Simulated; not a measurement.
```yaml
crystal:
  periodic: [false, false, false]
  atoms:
    - {symbol: O, position_ang: [-0.240765, -0.595780, 1.628953]}
    - {symbol: Ge, position_ang: [0.145416, -0.126434, -0.075370]}
    - {symbol: Cl, position_ang: [-1.304566, 1.312331, -0.754683]}
    - {symbol: H, position_ang: [0.073765, -1.417163, -0.889095]}
    - {symbol: H, position_ang: [1.478690, 0.681359, 0.005174]}
basis:
  gaussian: {orbitals: def2-TZVPP}
magnetization: {spin_polarized: true, initial_magnetization: 1}
hamiltonian: {xc: r2scan, dispersion: d4}
output: {forces: true}
```

Geometry: atoms displaced at random (about 0.04 Å) from a stationary point of PBE0-D4.

Describe the molecule in this file.

Formula ClGeH2O. SMILES: `[O][GeH2][Cl]`. It is an open-shell species. Coordination: 1 Ge tetrahedral.

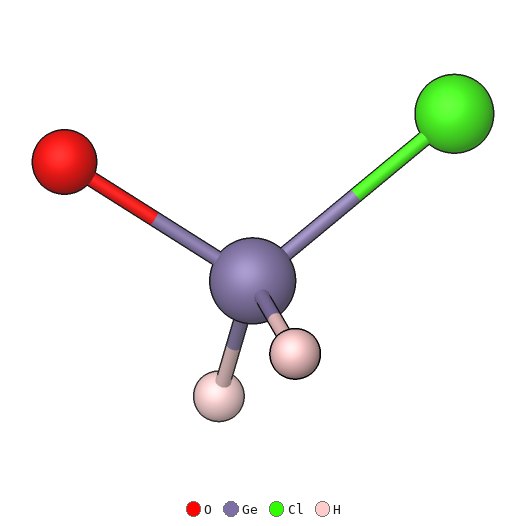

The picture comes from a calculation with the program.

Run time: the r2SCAN-D4/def2-TZVPP run behind this (5 atoms in its input) took 8 s on 4 threads (processor not recorded). The program was a development build.
